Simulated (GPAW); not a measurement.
Input file:

```
from ase.dft.bandgap import bandgap
from ase.io import read, write
from ase.units import Bohr, GPa
from gpaw import GPAW, PW
from gpaw.elf import elf_from_dft_calculation

atoms = read('BPt.cif')

calc = GPAW(mode=PW(680),
            xc='PBE',
            kpts={'size': (4, 4, 3), 'gamma': True},
            occupations={'name': 'fermi-dirac', 'width': 0.01},
            setups={'Pt': '10'},
            nbands=-16,
            convergence={'density': 1e-05, 'energy': 1e-05},
            maxiter=150,
            txt='gpaw.txt')
atoms.calc = calc
energy = atoms.get_potential_energy()
forces = atoms.get_forces()
stress = atoms.get_stress()
calc.write('gs.gpw')
write('result.traj', atoms)
print(f'Energy: {energy:.6f} eV')
print('Forces (eV/A):')
print(forces.round(4))
print('Stress (GPa):', (stress / GPa).round(3))
print('Fermi level:', round(calc.get_fermi_level(), 4), 'eV')
print(f'Gap: {bandgap(calc)[0]:.4f} eV, direct: {bandgap(calc, direct=True)[0]:.4f} eV')

# fields on the real-space grid
write('density.cube', atoms, data=calc.get_pseudo_density() * Bohr**3)
write('potential.cube', atoms, data=calc.get_electrostatic_potential())
write('elf.cube', atoms, data=elf_from_dft_calculation(calc).data)
```

Run with:

```sh
OMP_NUM_THREADS=1 python run.py
```

Below, planes, directions and counts refer to the conventional cell (a = 3.22 Å, b = 3.22 Å, c = 4.50 Å, α = 90.00°, β = 90.00°, γ = 90.00°).

Space group I4/mmm; a generated structure, not necessarily the stable one.

Theory: GPAW, Kohn-Sham DFT of a periodic cell, PBE, GPAW PAW data sets (gpaw-data 1.2.1), other valence.

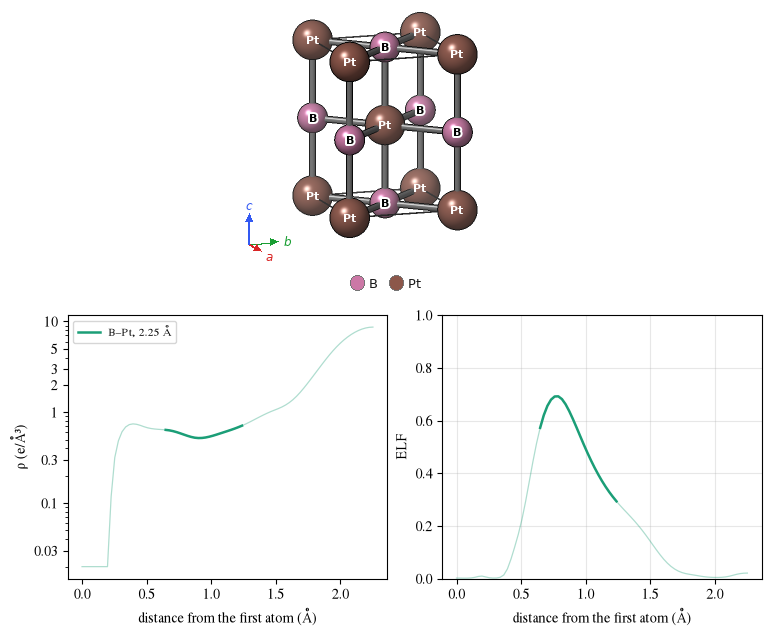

BPt. Valence charge density (pseudo) and ELF along straight lines between neighbouring atoms. Thin, pale parts lie inside the atomic spheres. The structure is drawn too.

In a PAW calculation such maps are meaningful between the atoms, not at the nuclei.

### What can be read from the curves?

B–Pt (2.25 Å): ρ is about 0.62 e/Å³ halfway, with its minimum of 0.52 e/Å³ about 0.9 Å from B; the ELF peaks at about 0.70 in the valence shell of B, 0.8 Å from its nucleus, and is about 0.35 at the midpoint.

The GPAW run behind this (4 atoms in its input) took 12 s on one thread of Arm Neoverse V2. The host was shared with other jobs, which can slow a run.
